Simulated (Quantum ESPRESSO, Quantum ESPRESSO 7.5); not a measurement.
## puckered GeSe, 1 layer: a series in strain along the first axis

Wanted: a table for puckered GeSe, 1 layer against strain along the first axis, and what can be fitted to it.

Method: plane-wave DFT, PBE, GBRV ultrasoft pseudopotentials, in Quantum ESPRESSO 7.5.

## (1) The structure

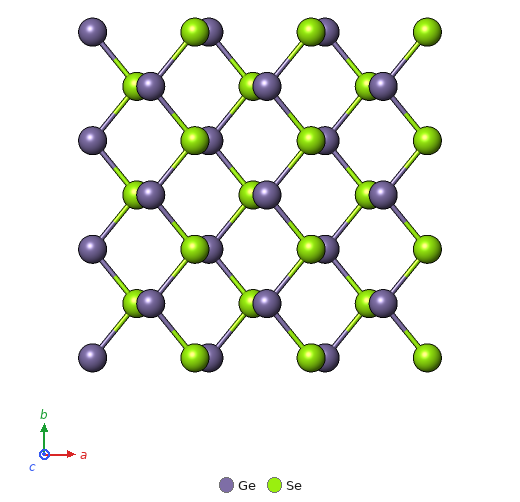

Start, viewed from above; germanium purple, selenium green. 3×3×1 cells are drawn. Some periodic images of atoms are drawn too.

The cell holds 4 atoms: 2 Ge and 2 Se. Cell: a = 4.260 Å, b = 3.980 Å, c = 17.596 Å, α = 90.0°, β = 90.0°, γ = 90.0°. It derives from GeSe. Vacuum lies along c.

As a file:

```cif
data_structure
_symmetry_space_group_name_H-M 'P 1'
_symmetry_Int_Tables_number 1
_cell_length_a 4.2600
_cell_length_b 3.9800
_cell_length_c 17.5960
_cell_angle_alpha 90.000
_cell_angle_beta 90.000
_cell_angle_gamma 90.000
_cell_volume 298.34
loop_
_atom_site_label
_atom_site_type_symbol
_atom_site_fract_x
_atom_site_fract_y
_atom_site_fract_z
_atom_site_occupancy
Ge1 Ge 0.06000 0.00000 0.42623 1
Se2 Se 0.44000 0.50000 0.43192 1
Se3 Se 0.94000 0.00000 0.56808 1
Ge4 Ge 0.56000 0.50000 0.57377 1
```

Set-up: Cell and atoms are first relaxed; each strained cell is then held, the other axis too, and the atoms relax in it. A periodic run with 15 Å of vacuum in the starting cell gives the vacuum levels, and bands follow along a path.

Members -2, -1, 0, 1 and 2 took the same steps and show in the table alone.

## (2) Variable-cell relaxation of the reference

What the set-up leaves free in this member is relaxed.

Contents of ref.relax.in:

```
&control
  prefix = 'ref.relax'
  outdir = './out'
  pseudo_dir = './pseudo'
  nstep = 80
  forc_conv_thr = 0.0004
  calculation = 'vc-relax'
  etot_conv_thr = 1e-06
/
&system
  ibrav = 0
  nat = 4
  ntyp = 2
  ecutwfc = 50
  ecutrho = 250
  occupations = 'smearing'
  smearing = 'fd'
  degauss = 0.004
/
&electrons
  conv_thr = 1e-09
  mixing_beta = 0.4
  electron_maxstep = 120
  mixing_mode = 'plain'
/
&ions
/
&cell
  cell_dofree = '2Dxy'
  press_conv_thr = 0.3
/
ATOMIC_SPECIES
  Ge  72.6300  ge_pbe_v1.4.uspp.F.UPF
  Se  78.9710  se_pbe_v1.uspp.F.UPF
CELL_PARAMETERS angstrom
  4.26000000000000 0.00000000000000 0.00000000000000
  0.00000000000000 3.98000000000000 0.00000000000000
  0.00000000000000 0.00000000000000 17.59600000000000
ATOMIC_POSITIONS crystal
  Ge  0.060000000000 0.000000000000 0.426233234826
  Se  0.440000000000 0.500000000000 0.431916344624
  Se  0.940000000000 0.000000000000 0.568083655376
  Ge  0.560000000000 0.500000000000 0.573766765174
K_POINTS automatic
  8 8 1 0 0 0
```

Launch:

```
$ OMP_NUM_THREADS=1 mpirun -n 4 pw.x -nk 4 -in ref.relax.in > ref.relax.out
```

The log of the run:

```text
Program PWSCF v.7.5 starts
[citation notice left out]

     Parallel version (MPI & OpenMP), running on       4 processor cores
     Number of MPI processes:                 4
     Threads/MPI process:                     1

     MPI processes distributed on     1 nodes
[...]
Current dimensions of program PWSCF are:
     Max number of different atomic species (ntypx) = 10
     Max number of k-points (npk) =  40000
     Max angular momentum in pseudopotentials (lmaxx) =  4
     Message from routine setup:
     using ibrav=0 with symmetry is DISCOURAGED, use correct ibrav instead

     K-points division:     npool     =       4
     Subspace diagonalization in iterative solution of the eigenvalue problem:
     a serial algorithm will be used

     G-vector sticks info
     --------------------
     sticks:   dense  smooth     PW     G-vecs:    dense   smooth      PW
     Sum        1201     953    281               134275    96097   15161

     Using Slab Decomposition

     bravais-lattice index     =            0
     lattice parameter (alat)  =       8.0502  a.u.
     unit-cell volume          =    2013.2756 (a.u.)^3
     number of atoms/cell      =            4
     number of atomic types    =            2
     number of electrons       =        40.00
     number of Kohn-Sham states=           24
     kinetic-energy cutoff     =      50.0000  Ry
     charge density cutoff     =     250.0000  Ry
     scf convergence threshold =      1.0E-09
     mixing beta               =       0.4000
     number of iterations used =            8  plain     mixing
     energy convergence thresh.=      1.0E-06
     force convergence thresh. =      4.0E-04
     press convergence thresh. =      3.0E-01
     Exchange-correlation= SLA  PW   PBE  PBE
                           (   1   4   3   4   0   0   0)
     nstep                     =           80

     celldm(1)=   8.050233  celldm(2)=   0.000000  celldm(3)=   0.000000
     celldm(4)=   0.000000  celldm(5)=   0.000000  celldm(6)=   0.000000

     crystal axes: (cart. coord. in units of alat)
               a(1) = (   1.000000   0.000000   0.000000 )
               a(2) = (   0.000000   0.934272   0.000000 )
               a(3) = (   0.000000   0.000000   4.130516 )

     reciprocal axes: (cart. coord. in units 2 pi/alat)
               b(1) = (  1.000000  0.000000  0.000000 )
               b(2) = (  0.000000  1.070352  0.000000 )
               b(3) = (  0.000000  0.000000  0.242100 )

     PseudoPot. # 1 for Ge read from file:
     ./pseudo/ge_pbe_v1.4.uspp.F.UPF
     Pseudo is Ultrasoft + core correction, Zval = 14.0
     Generated by new atomic code, or converted to UPF format
     Using radial grid of  873 points,  6 beta functions with:
                l(1) =   0
                l(2) =   0
                l(3) =   1
                l(4) =   1
                l(5) =   2
                l(6) =   2
     Q(r) pseudized with  8 coefficients,  rinner =    1.400   1.400   1.400
                                                       1.400   1.400

     PseudoPot. # 2 for Se read from file:
     ./pseudo/se_pbe_v1.uspp.F.UPF
     Pseudo is Ultrasoft + core correction, Zval =  6.0
     Generated by new atomic code, or converted to UPF format
     Using radial grid of  877 points,  6 beta functions with:
                l(1) =   0
                l(2) =   0
                l(3) =   1
                l(4) =   1
                l(5) =   2
                l(6) =   2
     Q(r) pseudized with  8 coefficients,  rinner =    1.300   1.300   1.300
                                                       1.300   1.300

     atomic species   valence    mass     pseudopotential
     Ge               14.00    72.63000     Ge( 1.00)
     Se                6.00    78.97100     Se( 1.00)

      4 Sym. Ops. (no inversion) found ( 2 have fractional translation)

   Cartesian axes

     site n.     atom                  positions (alat units)
         1        Ge     tau(   1) = (   0.0600000   0.0000000   1.7605634  )
         2        Se     tau(   2) = (   0.4400000   0.4671362   1.7840376  )
         3        Se     tau(   3) = (   0.9400000   0.0000000   2.3464789  )
         4        Ge     tau(   4) = (   0.5600000   0.4671362   2.3699531  )

     number of k points=    25  Fermi-Dirac smearing, width (Ry)=  0.0040
                       cart. coord. in units 2pi/alat
        k(    1) = (   0.0000000   0.0000000   0.0000000), wk =   0.0312500
        k(    2) = (   0.0000000   0.1337940   0.0000000), wk =   0.0625000
        k(    3) = (   0.0000000   0.2675879   0.0000000), wk =   0.0625000
        k(    4) = (   0.0000000   0.4013819   0.0000000), wk =   0.0625000
        k(    5) = (   0.0000000  -0.5351759   0.0000000), wk =   0.0312500
        k(    6) = (   0.1250000   0.0000000   0.0000000), wk =   0.0625000
        k(    7) = (   0.1250000   0.1337940   0.0000000), wk =   0.1250000
        k(    8) = (   0.1250000   0.2675879   0.0000000), wk =   0.1250000
        k(    9) = (   0.1250000   0.4013819   0.0000000), wk =   0.1250000
        k(   10) = (   0.1250000  -0.5351759   0.0000000), wk =   0.0625000
[...]
k(   25) = (  -0.5000000  -0.5351759   0.0000000), wk =   0.0312500

     Dense  grid:   134275 G-vectors     FFT dimensions: (  48,  40, 180)

     Smooth grid:    96097 G-vectors     FFT dimensions: (  40,  36, 150)

     Estimated max dynamical RAM per process >     240.59 MB

     Estimated total dynamical RAM >     864.01 MB

     Initial potential from superposition of free atoms

     starting charge      39.9981, renormalised to      40.0000

     negative rho (up, down):  2.141E-04 0.000E+00
     Starting wfcs are   26 randomized atomic wfcs

     total cpu time spent up to now is        1.9 secs

     per-process dynamical memory:   124.6 Mb

     Self-consistent Calculation

     iteration #  1     ecut=    50.00 Ry     beta= 0.40
     Davidson diagonalization with overlap
     ethr =  1.00E-02,  avg # of iterations =  2.3

     Threshold (ethr) on eigenvalues was too large:
     Diagonalizing with lowered threshold

     Davidson diagonalization with overlap
     ethr =  1.90E-04,  avg # of iterations =  2.5

     negative rho (up, down):  2.279E-04 0.000E+00

     total cpu time spent up to now is        7.5 secs

     total energy              =    -514.54747228 Ry
     estimated scf accuracy    <       0.07487012 Ry

     iteration #  2     ecut=    50.00 Ry     beta= 0.40
[...]
negative rho (up, down):  2.730E-04 0.000E+00

[...]
total   stress  (Ry/bohr**3)                   (kbar)     P=        4.92
   0.00006370   0.00000000   0.00000000            9.37        0.00        0.00
   0.00000000   0.00002736   0.00000000            0.00        4.02        0.00
   0.00000000   0.00000000   0.00000931            0.00        0.00        1.37

     Energy error            =      1.8E-03 Ry
     Gradient error          =      1.5E-02 Ry/Bohr
     Cell gradient error     =      9.4E+00 kbar

     number of scf cycles    =   2
     number of bfgs steps    =   1

     enthalpy           old  =    -514.5588285707 Ry
     enthalpy           new  =    -514.5605917986 Ry

     CASE: enthalpy          _new < enthalpy          _old

     new trust radius        =       0.0223049607 bohr
     new conv_thr            =       0.0000000004 Ry

     new unit-cell volume =   2025.77528 a.u.^3 (   300.18893 Ang^3 )
     density =      1.67721 g/cm^3

CELL_PARAMETERS (angstrom)
   4.277972633   0.000000000   0.000000000
   0.000000000   3.987885777   0.000000000
   0.000000000   0.000000000  17.596000000

ATOMIC_POSITIONS (crystal)
Ge               0.0549256141        0.0000000000        0.4261947866
Se               0.4450743859        0.5000000000        0.4315642942
Se               0.9450743859        0.0000000000        0.5684357058
Ge               0.5549256141        0.5000000000        0.5738052134

[...]
NEW-OLD atomic charge density approx. for the potential
     New effective cutoffs (rho, wfc):  249.75   49.98

     negative rho (up, down):  3.910E-04 0.000E+00

     total cpu time spent up to now is       70.8 secs

     per-process dynamical memory:   132.8 Mb

     Self-consistent Calculation

     iteration #  1     ecut=    50.00 Ry     beta= 0.40
     Davidson diagonalization with overlap
     ethr =  1.00E-06,  avg # of iterations =  5.1

     negative rho (up, down):  3.889E-04 0.000E+00

     total cpu time spent up to now is       76.2 secs

     total energy              =    -514.56201616 Ry
     estimated scf accuracy    <       0.00006426 Ry

[...]
iteration #  7     ecut=    50.00 Ry     beta= 0.40
[...]
negative rho (up, down):  3.893E-04 0.000E+00

[...]
End of self-consistent calculation

[...]
the Fermi energy is    -0.4360 ev

!    total energy              =    -514.56203403 Ry
     estimated scf accuracy    <          1.4E-10 Ry
     smearing contrib. (-TS)   =      -0.00000004 Ry
     internal energy E=F+TS    =    -514.56203399 Ry

     The total energy is F=E-TS. E is the sum of the following terms:
     one-electron contribution =   -1269.30718911 Ry
     hartree contribution      =     654.34793292 Ry
     xc contribution           =    -175.79416933 Ry
     ewald contribution        =     276.19139153 Ry

     convergence has been achieved in   7 iterations

     negative rho (up, down):  3.893E-04 0.000E+00

     Forces acting on atoms (cartesian axes, Ry/au):

     atom    1 type  1   force =    -0.01055415    0.00000000    0.00151333
     atom    2 type  2   force =     0.01055415    0.00000000   -0.00419639
     atom    3 type  2   force =     0.01055415    0.00000000    0.00419639
     atom    4 type  1   force =    -0.01055415   -0.00000000   -0.00151333

     Total force =     0.022031     Total SCF correction =     0.000020

     Computing stress (Cartesian axis) and pressure

     negative rho (up, down):  3.893E-04 0.000E+00
          total   stress  (Ry/bohr**3)                   (kbar)     P=        3.26
   0.00004724   0.00000000   0.00000000            6.95        0.00        0.00
   0.00000000   0.00001458   0.00000000            0.00        2.15        0.00
   0.00000000   0.00000000   0.00000470            0.00        0.00        0.69

     Energy error            =      1.4E-03 Ry
     Gradient error          =      1.1E-02 Ry/Bohr
     Cell gradient error     =      6.9E+00 kbar

     number of scf cycles    =   3
     number of bfgs steps    =   2

     enthalpy           old  =    -514.5605917986 Ry
     enthalpy           new  =    -514.5620340303 Ry

     CASE: enthalpy          _new < enthalpy          _old

     new trust radius        =       0.0335257603 bohr
     new conv_thr            =       0.0000000003 Ry

     new unit-cell volume =   2035.12434 a.u.^3 (   301.57431 Ang^3 )
     density =      1.66950 g/cm^3

CELL_PARAMETERS (angstrom)
   4.292608067   0.000000000   0.000000000
   0.000000000   3.992630836   0.000000000
   0.000000000   0.000000000  17.596000000

ATOMIC_POSITIONS (crystal)
Ge               0.0510320204        0.0000000000        0.4262873481
Se               0.4489679796        0.5000000000        0.4312172042
Se               0.9489679796        0.0000000000        0.5687827958
Ge               0.5510320204        0.5000000000        0.5737126519

[...]
NEW-OLD atomic charge density approx. for the potential
     New effective cutoffs (rho, wfc):  249.68   49.97

     negative rho (up, down):  3.963E-04 0.000E+00

     total cpu time spent up to now is      100.0 secs

     per-process dynamical memory:   132.8 Mb

[...]
!    total energy              =    -514.56334202 Ry
[...]
Total force =     0.011352     Total SCF correction =     0.000030
[...]
number of bfgs steps    =   3
[...]
new trust radius        =       0.0308290115 bohr
[...]
!    total energy              =    -514.56380545 Ry
[...]
Total force =     0.007801     Total SCF correction =     0.000017
[...]
number of bfgs steps    =   4
[...]
new trust radius        =       0.0095060174 bohr
[...]
!    total energy              =    -514.56389788 Ry
[...]
Total force =     0.007987     Total SCF correction =     0.000039
[...]
number of bfgs steps    =   5
[...]
new trust radius        =       0.0104606569 bohr
[...]
!    total energy              =    -514.56400822 Ry
[...]
Total force =     0.008053     Total SCF correction =     0.000025
[...]
number of bfgs steps    =   6
[...]
new trust radius        =       0.0156931780 bohr
[...]
!    total energy              =    -514.56510471 Ry
[...]
Total force =     0.000531     Total SCF correction =     0.000003
[...]
number of bfgs steps    =  24
[...]
new trust radius        =       0.0041121700 bohr
[...]
!    total energy              =    -514.56510577 Ry
[...]
Total force =     0.000383     Total SCF correction =     0.000006
[...]
number of bfgs steps    =  25
[...]
new trust radius        =       0.0045051536 bohr
[...]
Self-consistent Calculation

     iteration #  1     ecut=    50.00 Ry     beta= 0.40
     Davidson diagonalization with overlap
     ethr =  1.00E-06,  avg # of iterations =  2.0

     Threshold (ethr) on eigenvalues was too large:
     Diagonalizing with lowered threshold

     Davidson diagonalization with overlap
     ethr =  5.02E-10,  avg # of iterations =  5.2

     negative rho (up, down):  4.006E-04 0.000E+00

     total cpu time spent up to now is      775.3 secs

     total energy              =    -514.56510770 Ry
     estimated scf accuracy    <       0.00000017 Ry

[...]
iteration #  4     ecut=    50.00 Ry     beta= 0.40
[...]
negative rho (up, down):  4.006E-04 0.000E+00

[...]
total energy              =    -514.56510773 Ry
     estimated scf accuracy
[key lines of the parts left out:]
the Fermi energy is    -0.3137 ev
convergence has been achieved in   5 iterations
```

Run time: 16 min. Hardware: 4 MPI ranks of Arm Neoverse V2, shared host; peak memory 1 GiB; 63 min of CPU time.

The steps of the relaxation (22 of 32):

```tsv
step	energy less that of the first step (eV)	largest force (eV/Å)	volume (Å³)
1	0.0000	0.5204	298.34
2	-0.0240	0.4063	299.23
4	-0.0614	0.1461	301.57
5	-0.0677	0.1224	302.74
7	-0.0705	0.1202	303.03
8	-0.0727	0.1102	303.04
10	-0.0798	0.1052	302.65
11	-0.0830	0.0889	301.93
13	-0.0847	0.0358	301.10
14	-0.0849	0.0257	301.07
16	-0.0850	0.0057	301.06
17	-0.0850	0.0057	301.04
19	-0.0851	0.0069	300.92
20	-0.0851	0.0077	300.81
22	-0.0852	0.0097	300.41
23	-0.0853	0.0102	300.07
25	-0.0854	0.0077	299.25
26	-0.0854	0.0055	299.18
28	-0.0854	0.0066	299.29
29	-0.0855	0.0064	299.46
31	-0.0855	0.0012	299.56
32	-0.0856	0.0012	299.56
```

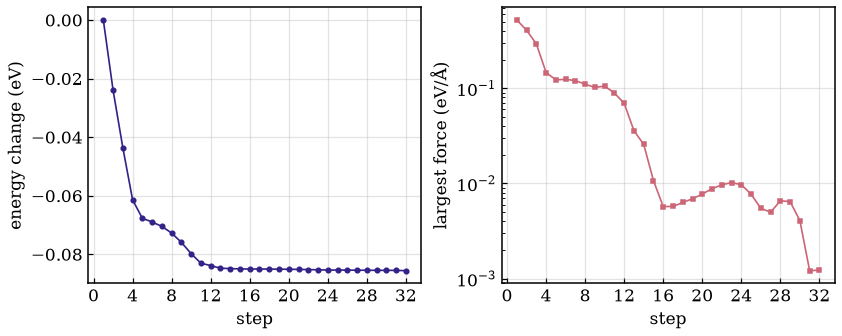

Energy and largest force along the relaxation.

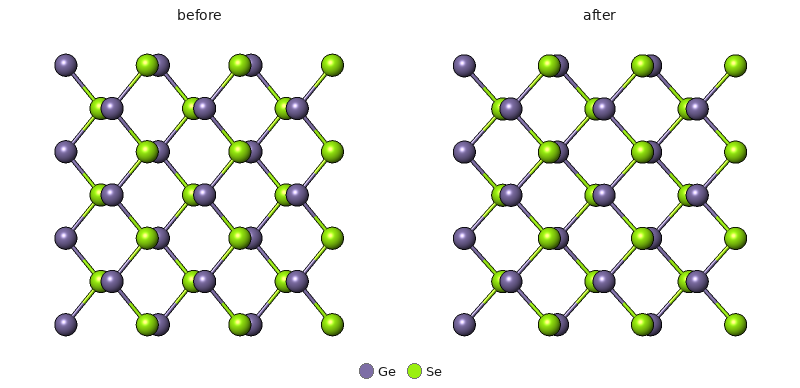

The structure before and after the relaxation, drawn at the same scale.

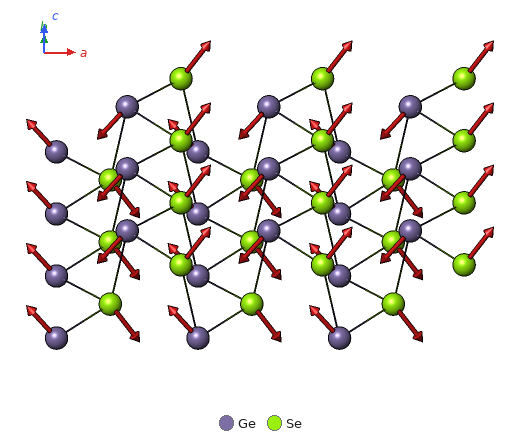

Displacements in the relaxation, exaggerated, measured against the changing cell; the longest in the cell stands for 0.12 Å. 3×3×1 cells are drawn. Some periodic images of atoms are drawn too.

```tsv
cell as run	before	after	change
a (Å)	4.260	4.287	+0.6 %
b (Å)	3.980	3.971	-0.2 %
```

The atoms that moved most (Å, along periodic axes as changes of fractional coordinates times the final cell, across vacuum about the mean position):

```tsv
atom	dx	dy	dz	length
Se2	0.069	0.000	-0.101	0.122
Se3	0.069	0.000	0.101	0.122
Ge4	-0.069	0.000	-0.085	0.110
Ge1	-0.069	0.000	0.085	0.110
```

The relaxed structure:

```xyz
4
Lattice="4.2868 0.0000 0.0000 0.0000 3.9713 0.0000 0.0000 0.0000 17.5960" Properties=species:S:1:pos:R:3
Ge    0.1880    0.0000    7.5852
Se    1.9554    1.9857    7.4991
Se    4.0988    0.0000   10.0969
Ge    2.3314    1.9857   10.0108
```

 The last row is no step: it is a fresh SCF in the final cell with a new plane-wave basis, -0 meV from the row before.

Numbers from this step:

```
free energy  : -7001.0151 eV
Fermi energy : -0.3265 eV
```

[end of part 1 of 7]

[Logs are printed without paths, hosts, clocks, repeated set-up lines and the standing remarks that a program may print on its own settings, such as how far it seeks lower states.]

[Hosts, paths, dates, database ids (printed as entryN), source tags and the programs' standing remarks are cut or masked in the printed files.]

[Maps of the electrostatic potential energy from the unnamed code leave out the sawtooth potential of an applied field or a dipole correction, so their vacuum need not be flat; planar profiles and work functions include it.]
